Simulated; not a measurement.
Geometry relaxation, with input and output: LaTiO₃ (part 1 of 2)

LaTiO₃ (Pm-3m, 5 atoms in the cell), computed with DFT PBE+U, scalar-relativistic, plane waves, PAW, Ueff = 4 eV on Ti d, spin-polarised.

The structure was built on a prototype by a generator; it need not be a known phase. Figures and captions count atoms from 1; the log counts them from 0 in places.

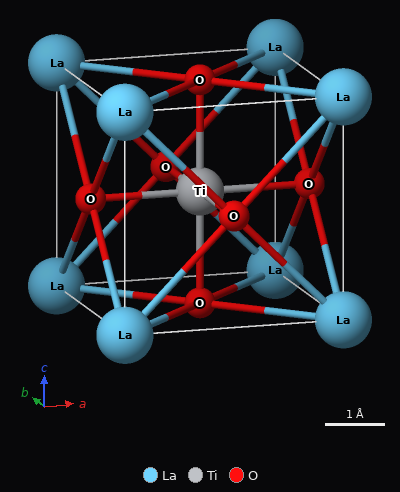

Fig. 1: The starting structure (ball-and-stick view of the cell of the calculation, seen slightly off an axis). An atom can appear more than once, as a periodic image.

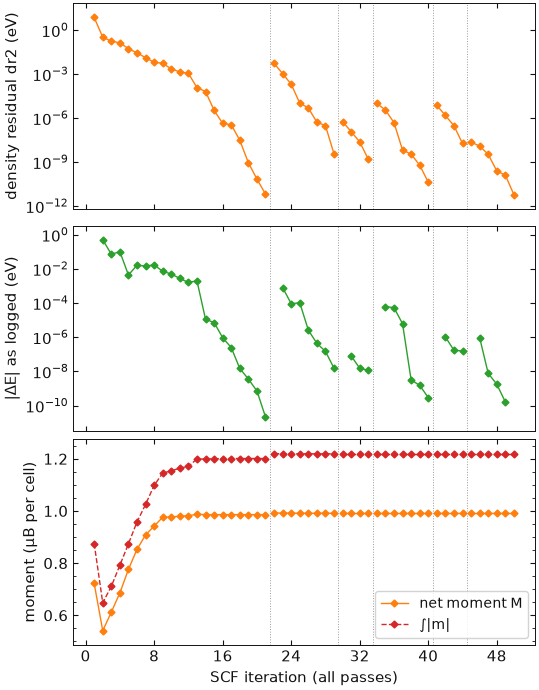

Fig. 2: Convergence of the self-consistent field: density residual dr2, size of the energy change and magnetic moment against the SCF iteration. The dotted lines part the SCF passes of the relaxation: geometry steps, rejected trials and re-solves on a re-selected basis. The 6 passes take 4 to 21 iterations each, 50 in all. The net moment goes from 0.7 to 1.0 μB per cell.

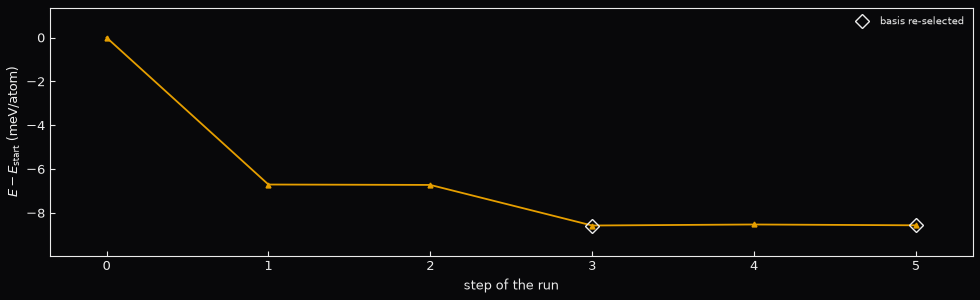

Fig. 3: Progress of the relaxation, step by step (the first geometry is step 0 here and step 1 in the log).

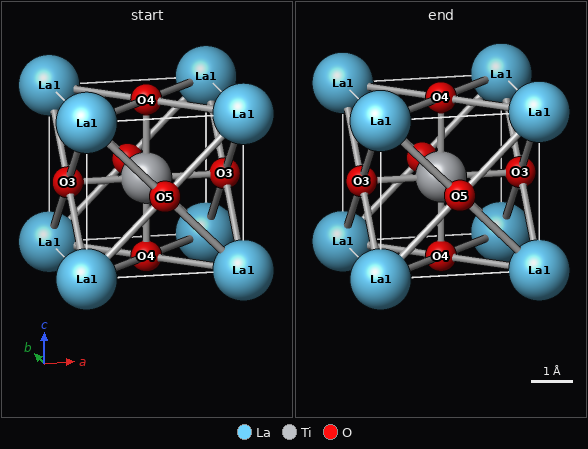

Fig. 4: Before (left) and after (right) the relaxation, at one scale (ball-and-stick view of the cell of the calculation, seen slightly off an axis). After 3 geometry steps the energy has fallen by 8.5 meV per atom. All forces vanish by symmetry, so only the cell relaxes. Pressure: 6.50 GPa at the start and 0.01 GPa at the end. 1 further SCF at an unchanged geometry re-selected the plane-wave basis for the new cell. No atom moves by more than 0.005 Å relative to the cell. Cell: a = b = c 3.933 → 3.979 Å (+1.2 %). Volume +3.6 %. Distances before and after: La1–O3 2.781 → 2.814 Å, Ti2–O3 1.967 → 1.990 Å. The space group stays Pm-3m (No. 221). The energy change given includes the shifts at the re-selections in mid-walk, which come without any move. A last SCF at the same geometry on a re-selected plane-wave basis shifts the energy by next to nothing (0.0 meV per atom). (Atoms are counted from 1 in the order of the input.)

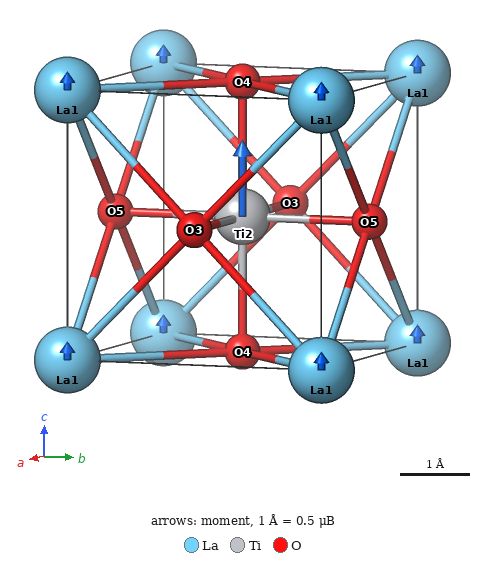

Fig. 5: Magnetic moments of the sites as blue arrows (ball-and-stick view of the cell of the calculation, seen slightly off an axis; atoms are numbered from 1 in the order of the input); small moments hardly show. The run is collinear, so the axis drawn is arbitrary. Site moments: Ti2 (0.57 μB); La1 (0.14 μB). They are counted near the atoms and needn't add up to the moment of the cell.

These pictures come from the run below.

The input
```yaml
crystal:
  lattice:
    - [3.93302797, 0.0, 0.0]
    - [0.0, 3.93302797, 0.0]
    - [0.0, 0.0, 3.93302797]
  atoms:
    - { symbol: La, position: [0.0, 0.0, 0.0], spin: 0.14 }
    - { symbol: Ti, position: [0.5, 0.5, 0.5], spin: 0.59 }
    - { symbol: O, position: [0.0, 0.5, 0.5] }
    - { symbol: O, position: [0.5, 0.5, 0.0] }
    - { symbol: O, position: [0.5, 0.0, 0.5] }
basis:
  ecutwfc: 420
kpoints:
  mp_grid: { grid: [8, 8, 8] }
hamiltonian:
  xc: pbe
  hubbard: { sites: [{ species: Ti, l: d, u_eff: 4.0 }] }
scf:
  occupations: { method: gaussian, width: 0.05 }
  lower_state_search: "off"
output:
  forces: true
  stress: true
  eigenvalues: true
  populations: true
magnetization:
  spin_polarized: true
relax:
  adjacent_minimum: "off"
  f_tol: 0.005
  max_steps: 80
  cell: { stress_tol: 0.05 }
```

Command:
```bash
dft run input.yaml --threads 8 --pin off --max-ram 14336MiB --backend cpu --events-out ev --progress --plain --runs-dir out
```

The program's output
```
La: projections on atomic orbitals take those of the free atom [Kr 4d10] 4f0 5s2 5p6 5d1 6s2, of charge +0.00 (hamiltonian.pseudopotentials.projection_atoms); the dataset's partial waves leave at most 1.9e-5 of an orbital's norm unspanned inside its sphere
Ti: projections on atomic orbitals take those of the free atom [Ne] 3s2 3p6 3d2 4s2, of charge +0.00 (hamiltonian.pseudopotentials.projection_atoms); the dataset's partial waves leave at most 4.1e-7 of an orbital's norm unspanned inside its sphere
O: projections on atomic orbitals take those of the free atom [He] 2s2 2p4, of charge +0.00 (hamiltonian.pseudopotentials.projection_atoms); the dataset's partial waves leave at most 1.9e-8 of an orbital's norm unspanned inside its sphere
Engine: dft, x86_64-unknown-linux-gnu
Pseudopotentials: kind: paw
Pseudopotential: La, paw, valence charge 11, recommended cutoff 420 eV (normal), La.paw
Pseudopotential: Ti, paw, valence charge 12, recommended cutoff 420 eV (normal), Ti.paw
Pseudopotential: O, paw, valence charge 6, recommended cutoff 420 eV (normal), O.paw
Functional definition: PBE
  parameter kappa = 0.804
  parameter beta = 0.06672455060314922
  exchange = pbe_x(kappa = kappa, mu = beta*pi^2/3)
  correlation = pbe_c(beta = beta)
Crystal: 5 atoms, lattice volume = 60.839 Å³
Basis set: ecut = 420 eV, 1213 PW (Γ), exchange–correlation on 54×54×54 points (8 copies of the dense FFT grid, shifted against one another)
Bands: 26, of which v1, the nominal top of the filled ones, is band 21 counted from 1 (20 counted from 0)
Symmetry: 48 space group operations
Space group: Pm-3m (ITA 221), of the structure as read, at distance tolerance 3.9e-5 Å
Magnetic group: BNS 221.92 (UNI 1594), of the structure as read, at distance tolerance 3.9e-5 Å
k-points: 35 of 512
Non-local potential: La, projectors of the file, l = 0: 3, l = 1: 2, l = 2: 2, l = 3: 3
Non-local potential: Ti, projectors of the file, l = 0: 3, l = 1: 2, l = 2: 3, l = 3: 1
Non-local potential: O, projectors of the file, l = 0: 2, l = 1: 2, l = 2: 1
PAW form: soft (Blöchl's): semilocal exchange-correlation on the pseudo side does not see the compensation charge
PAW one-centre angular grid: La, 590 points (default); XC on 64 Gauss nodes
PAW one-centre angular grid: Ti, 590 points (default); XC on 64 Gauss nodes
PAW one-centre angular grid: O, 110 points (default); XC on 64 Gauss nodes
Initial density: superposition of atomic densities (chi_scale 0.1, normalization cell, long waves kept (reshape's long-wave potential 0.00 eV rms))
Starting moments: Σ|m| = 0.73 μB on 2 of 5 sites
Initial wavefunctions: pseudopotential atomic-orbital guess
Functional: x = pbe(κ = 0.804, μ = 0.2195149727645171), c = pbe(β = 0.06672455060314922)
SCF iter   1: F=—  HF=-10457.137842 eV  |F-HF|=—  |Δ(HF+E_count)|=         —  Δρ=6.95e-2 (↑6.95e-2 ↓2.67e-2)  dr2=7.33e0  dr2_m=3.88e-1  M=0.722 μB ∫|m|=0.875 μB  β_m=0.30  ethr=3.10e-3  ⟨swp⟩=4.3  Hψ=7151  notcnv=0
preconditioner: auto → Kerker (q_TF=auto, 2.555 Å⁻¹)  [metal: Δε(μ)=0.004 eV  Ē_g=10.611 eV  σ=0.050 eV  W_gap=0.04  n_scr=18 (ndim 8)  ℏωp=26.5 eV  f_vac=0.000  D(μ)=18.86/eV (n_scr^D=436)]
spin=Collinear: Kerker preconditioning applied to the charge; magnetization (m = ρ↑ − ρ↓) channel mixes plain (no charge-response kernel on spin).
SCF iter   2: F=—  HF=-10456.628988 eV  |F-HF|=—  |Δ(HF+E_count)|=   5.09e-1  Δρ=1.74e-2 (↑1.74e-2 ↓1.74e-2)  dr2=3.31e-1  dr2_m=2.73e-2  M=0.541 μB ∫|m|=0.648 μB  β_m=0.30  ethr=3.10e-3  ⟨swp⟩=3.4  Hψ=4204  notcnv=0  defer=3
SCF iter   3: F=—  HF=-10456.701760 eV  |F-HF|=—  |Δ(HF+E_count)|=   7.28e-2  Δρ=1.27e-2 (↑1.27e-2 ↓1.27e-2)  dr2=1.77e-1  dr2_m=1.22e-2  M=0.612 μB ∫|m|=0.711 μB  β_m=0.30  ethr=8.07e-4  ⟨swp⟩=2.9  Hψ=2525  notcnv=0  defer=11
SCF iter   4: F=—  HF=-10456.803632 eV  |F-HF|=—  |Δ(HF+E_count)|=   1.02e-1  Δρ=6.91e-3 (↑6.86e-3 ↓6.91e-3)  dr2=1.38e-1  dr2_m=3.91e-3  M=0.686 μB ∫|m|=0.792 μB  β_m=0.30  ethr=4.32e-4  ⟨swp⟩=4.2  Hψ=4385  notcnv=0  defer=27
SCF iter   5: F=—  HF=-10456.808037 eV  |F-HF|=—  |Δ(HF+E_count)|=   4.41e-3  Δρ=8.75e-3 (↑8.75e-3 ↓3.14e-3)  dr2=5.48e-2  dr2_m=1.63e-2  M=0.776 μB ∫|m|=0.874 μB  β_m=0.30  ethr=3.36e-4  ⟨swp⟩=3.4  Hψ=4184  notcnv=0  defer=56
SCF iter   6: F=—  HF=-10456.824491 eV  |F-HF|=—  |Δ(HF+E_count)|=   1.65e-2  Δρ=7.39e-3 (↑7.39e-3 ↓3.58e-3)  dr2=2.82e-2  dr2_m=1.54e-2  M=0.853 μB ∫|m|=0.958 μB  β_m=0.30  ethr=1.34e-4  ⟨swp⟩=2.6  Hψ=2500  notcnv=0  defer=78
SCF iter   7: F=—  HF=-10456.839145 eV  |F-HF|=—  |Δ(HF+E_count)|=   1.47e-2  Δρ=5.99e-3 (↑5.99e-3 ↓3.83e-3)  dr2=1.33e-2  dr2_m=1.26e-2  M=0.908 μB ∫|m|=1.025 μB  β_m=1.00  ethr=6.88e-5  ⟨swp⟩=2.5  Hψ=2486  notcnv=0  defer=78
SCF iter   8: F=—  HF=-10456.856574 eV  |F-HF|=—  |Δ(HF+E_count)|=   1.74e-2  Δρ=2.17e-3 (↑2.17e-3 ↓1.60e-3)  dr2=6.47e-3  dr2_m=7.46e-4  M=0.942 μB ∫|m|=1.098 μB  β_m=1.00  ethr=3.24e-5  ⟨swp⟩=3.1  Hψ=3677  notcnv=0  defer=79
SCF iter   9: F=—  HF=-10456.863745 eV  |F-HF|=—  |Δ(HF+E_count)|=   7.17e-3  Δρ=2.58e-3 (↑2.58e-3 ↓8.57e-4)  dr2=5.54e-3  dr2_m=1.51e-3  M=0.976 μB ∫|m|=1.145 μB  β_m=0.30  ethr=1.58e-5  ⟨swp⟩=2.5  Hψ=3357  notcnv=0  defer=80
SCF iter  10: F=—  HF=-10456.868813 eV  |F-HF|=—  |Δ(HF+E_count)|=   5.07e-3  Δρ=1.98e-3 (↑1.98e-3 ↓6.81e-4)  dr2=2.27e-3  dr2_m=9.19e-4  M=0.977 μB ∫|m|=1.154 μB  β_m=0.30  ethr=1.35e-5  ⟨swp⟩=2.0  Hψ=2149  notcnv=0  defer=80
SCF iter  11: F=—  HF=-10456.871588 eV  |F-HF|=—  |Δ(HF+E_count)|=   2.77e-3  Δρ=1.55e-3 (↑1.55e-3 ↓6.64e-4)  dr2=1.42e-3  dr2_m=6.32e-4  M=0.980 μB ∫|m|=1.164 μB  β_m=0.30  ethr=5.53e-6  ⟨swp⟩=2.1  Hψ=2496  notcnv=0  defer=80
Mixer restart at iter 11: flushing history
spin-set hold released at iteration 11 (site moments contracting): the magnetisation degrees of freedom join the quasi-Newton model from the next iteration; the mixer history was flushed
SCF iter  12: F=—  HF=-10456.873211 eV  |F-HF|=—  |Δ(HF+E_count)|=   1.62e-3  Δρ=1.28e-3 (↑1.28e-3 ↓6.06e-4)  dr2=1.14e-3  dr2_m=4.52e-4  M=0.982 μB ∫|m|=1.171 μB  β_m=0.63  ethr=3.46e-6  ⟨swp⟩=1.8  Hψ=2072  notcnv=0  defer=80
SCF iter  13: F=—  HF=-10456.875211 eV  |F-HF|=—  |Δ(HF+E_count)|=   2.00e-3  Δρ=3.72e-4 (↑3.72e-4 ↓1.98e-4)  dr2=1.19e-4  dr2_m=2.37e-5  M=0.987 μB ∫|m|=1.199 μB  β_m=0.82  ethr=2.79e-6  ⟨swp⟩=2.4  Hψ=3593  notcnv=0  defer=80
SCF iter  14: F=—  HF=-10456.875223 eV  |F-HF|=—  |Δ(HF+E_count)|=   1.13e-5  Δρ=2.06e-4 (↑1.16e-4 ↓2.06e-4)  dr2=6.55e-5  dr2_m=1.72e-6  M=0.986 μB ∫|m|=1.199 μB  β_m=0.76  ethr=2.90e-7  ⟨swp⟩=2.5  Hψ=3550  notcnv=0  defer=81
SCF iter  15: F=—  HF=-10456.875215 eV  |F-HF|=—  |Δ(HF+E_count)|=   7.27e-6  Δρ=5.04e-5 (↑5.04e-5 ↓3.23e-5)  dr2=3.42e-6  dr2_m=3.50e-7  M=0.986 μB ∫|m|=1.200 μB  β_m=0.82  ethr=1.60e-7  ⟨swp⟩=2.0  Hψ=2652  notcnv=0  defer=81
SCF iter  16: F=—  HF=-10456.875216 eV  |F-HF|=—  |Δ(HF+E_count)|=   9.48e-7  Δρ=2.21e-5 (↑2.21e-5 ↓1.29e-5)  dr2=4.36e-7  dr2_m=7.75e-8  M=0.986 μB ∫|m|=1.201 μB  β_m=0.88  ethr=8.34e-9  ⟨swp⟩=2.0  Hψ=2620  notcnv=0  defer=81
SCF iter  17: F=—  HF=-10456.875217 eV  |F-HF|=—  |Δ(HF+E_count)|=   2.49e-7  Δρ=1.52e-5 (↑1.52e-5 ↓5.58e-6)  dr2=3.57e-7  dr2_m=2.25e-8  M=0.986 μB ∫|m|=1.201 μB  β_m=0.82  ethr=1.06e-9  ⟨swp⟩=2.1  Hψ=3128  notcnv=0  defer=81
iter 18 did not close the SCF: its close was put off until two iterations running show no level that it waits for move by more than its bar (scf_convergence_deferred on its scf_iter line)
SCF iter  18: F=-10456.875217 eV  HF=-10456.875217 eV  |F-HF|=1.38e-8  |Δ(HF+E_count)|=   1.49e-8  Δρ=3.67e-6 (↑3.67e-6 ↓2.76e-6)  dr2=3.07e-8  dr2_m=9.05e-10  M=0.986 μB ∫|m|=1.201 μB  β_m=0.91  ethr=2.44e-10  ⟨swp⟩=6.8  Hψ=7499  notcnv=0
iter 19 did not close the SCF: its close was put off until two iterations running show no level that it waits for move by more than its bar (scf_convergence_deferred on its scf_iter line)
SCF iter  19: F=-10456.875217 eV  HF=-10456.875217 eV  |F-HF|=4.24e-10  |Δ(HF+E_count)|=   3.57e-9  Δρ=6.27e-7 (↑5.59e-7 ↓6.27e-7)  dr2=9.11e-10  dr2_m=3.28e-11  M=0.986 μB ∫|m|=1.201 μB  β_m=0.95  ethr=7.50e-11  ⟨swp⟩=2.0  Hψ=5288  notcnv=0
iter 20 did not close the SCF: its close was put off until two iterations running show no level that it waits for move by more than its bar (scf_convergence_deferred on its scf_iter line)
SCF iter  20: F=-10456.875217 eV  HF=-10456.875217 eV  |F-HF|=1.09e-11  |Δ(HF+E_count)|=  7.24e-10  Δρ=2.02e-7 (↑2.02e-7 ↓1.04e-7)  dr2=6.99e-11  dr2_m=4.18e-12  M=0.986 μB ∫|m|=1.201 μB  β_m=0.98  ethr=2.22e-12  ⟨swp⟩=1.0  Hψ=4702  notcnv=0
SCF iter  21: F=-10456.875217 eV  HF=-10456.875217 eV  |F-HF|=3.64e-12  |Δ(HF+E_count)|=  2.18e-11  Δρ=6.88e-8 (↑6.88e-8 ↓1.64e-8)  dr2=6.59e-12  dr2_m=4.66e-13  M=0.986 μB ∫|m|=1.201 μB  ethr=1.00e-12  ⟨swp⟩=1.0  Hψ=3864  notcnv=0
SCF 1 converged in 21 iterations: F = -10456.875217 eV  dr2 = 6.59e-12
  greatest PAW one-centre occupation: 0.999 electrons in one spin orbital (limit 2), on the Ti atom at site 1 (counted from 0), in its partial waves of l = 0
relax step   1: F+E_penalty+E_count = -10456.87521655 eV  Δ(F+E_penalty+E_count) = +0.000e0 eV  max|allowed force component| = 1.812e-29 eV/Å  Δτ_max = 0.0000 Å  P = +6.504 GPa  Ω = 60.839 Å³  (21 SCF iters, dr2 threshold 1.00e-7 eV, accepted)
Crystal: 5 atoms, lattice volume = 62.948 Å³
Basis set: ecut = 420 eV, 1237 PW (Γ), exchange–correlation on 54×54×54 points (8 copies of the dense FFT grid, shifted against one another)
Initial density: handed on by an earlier stage of this run
Starting moments: Σ|m| = 0.73 μB on 2 of 5 sites; this step starts from the density that it was given
Initial wavefunctions: those handed on with the density
iter 1 solved again at ethr=1.36e-5 eV; its pass at ethr=3.10e-3 eV (dr2=5.58e-3 eV) is discarded
SCF iter   1: F=—  HF=-10456.909342 eV  |F-HF|=—  |Δ(HF+E_count)|=         —  Δρ=1.95e-3 (↑1.95e-3 ↓1.80e-3)  dr2=5.40e-3  dr2_m=1.82e-4  M=0.992 μB ∫|m|=1.220 μB  β_m=0.30  ethr=1.36e-5  ⟨swp⟩=2.0  Hψ=12536  notcnv=0
preconditioner: auto → Kerker (q_TF=auto, 2.540 Å⁻¹)  [metal: Δε(μ)=0.031 eV  Ē_g=11.247 eV  σ=0.050 eV  W_gap=0.31  n_scr=18 (ndim 8)  ℏωp=26.1 eV  f_vac=0.000  D(μ)=2.54/eV (n_scr^D=18)]
spin=Collinear: Kerker preconditioning applied to the charge; magnetization (m = ρ↑ − ρ↓) channel mixes plain (no charge-response kernel on spin).
SCF iter   2: F=—  HF=-10456.908533 eV  |F-HF|=—  |Δ(HF+E_count)|=   8.10e-4  Δρ=9.55e-4 (↑9.28e-4 ↓9.55e-4)  dr2=1.09e-3  dr2_m=9.92e-5  M=0.992 μB ∫|m|=1.219 μB  β_m=0.43  ethr=1.32e-5  ⟨swp⟩=2.0  Hψ=2391  notcnv=0
SCF iter   3: F=—  HF=-10456.908625 eV  |F-HF|=—  |Δ(HF+E_count)|=   9.25e-5  Δρ=4.39e-4 (↑3.75e-4 ↓4.39e-4)  dr2=2.04e-4  dr2_m=3.27e-5  M=0.992 μB ∫|m|=1.219 μB  β_m=0.71  ethr=2.66e-6  ⟨swp⟩=2.0  Hψ=2747  notcnv=0
SCF iter   4: F=—  HF=-10456.908730 eV  |F-HF|=—  |Δ(HF+E_count)|=   1.05e-4  Δρ=9.77e-5 (↑9.77e-5 ↓7.79e-5)  dr2=1.06e-5  dr2_m=4.22e-7  M=0.991 μB ∫|m|=1.219 μB  β_m=0.74  ethr=4.97e-7  ⟨swp⟩=2.0  Hψ=2721  notcnv=0
SCF iter   5: F=—  HF=-10456.908733 eV  |F-HF|=—  |Δ(HF+E_count)|=   2.62e-6  Δρ=4.54e-5 (↑4.54e-5 ↓3.16e-5)  dr2=4.95e-6  dr2_m=1.06e-7  M=0.991 μB ∫|m|=1.219 μB  β_m=0.78  ethr=2.58e-8  ⟨swp⟩=2.4  Hψ=3224  notcnv=0
SCF iter   6: F=—  HF=-10456.908733 eV  |F-HF|=—  |Δ(HF+E_count)|=   4.38e-7  Δρ=2.93e-5 (↑2.93e-5 ↓8.58e-6)  dr2=5.25e-7  dr2_m=1.48e-7  M=0.991 μB ∫|m|=1.219 μB  β_m=0.89  ethr=1.21e-8  ⟨swp⟩=2.4  Hψ=2873  notcnv=0
iter 7 did not close the SCF: its close was put off for a magnetic moment that had not settled (scf_convergence_deferred on its scf_iter line)
SCF iter   7: F=-10456.908733 eV  HF=-10456.908733 eV  |F-HF|=2.25e-7  |Δ(HF+E_count)|=   1.50e-7  Δρ=1.75e-5 (↑1.75e-5 ↓2.37e-6)  dr2=3.08e-7  dr2_m=4.27e-8  M=0.991 μB ∫|m|=1.219 μB  β_m=0.95  ethr=1.22e-9  ⟨swp⟩=5.7  Hψ=7281  notcnv=0
SCF iter   8: F=-10456.908733 eV  HF=-10456.908733 eV  |F-HF|=7.97e-10  |Δ(HF+E_count)|=   1.52e-8  Δρ=1.29e-6 (↑1.29e-6 ↓1.16e-6)  dr2=3.56e-9  dr2_m=2.69e-11  M=0.991 μB ∫|m|=1.219 μB  ethr=7.51e-10  ⟨swp⟩=2.0  Hψ=5853  notcnv=0
SCF 2 converged in 8 iterations: F = -10456.908733 eV  dr2 = 3.56e-9
relax step   2: F+E_penalty+E_count = -10456.90873339 eV  Δ(F+E_penalty+E_count) = -3.352e-2 eV  max|allowed force component| = 1.220e-29 eV/Å  Δτ_max = 0.0000 Å  P = -0.074 GPa  Ω = 62.948 Å³  energy of the carried Pulay correction = -7.606e-3 eV  (8 SCF iters, dr2 threshold 5.00e-7 eV, accepted)
Crystal: 5 atoms, lattice volume = 62.924 Å³
iter 1 solved again at ethr=1.59e-9 eV; its pass at ethr=3.10e-3 eV (dr2=6.52e-7 eV) is discarded
```

Run time: the PBE+U cell relaxation behind this (5 atoms in its input) took 18 s of wall time on 8 threads of Intel Xeon Platinum 8259CL (Skylake/Cascade Lake), with a peak memory of 0.68 GiB. The host was shared, and the program was a development build.
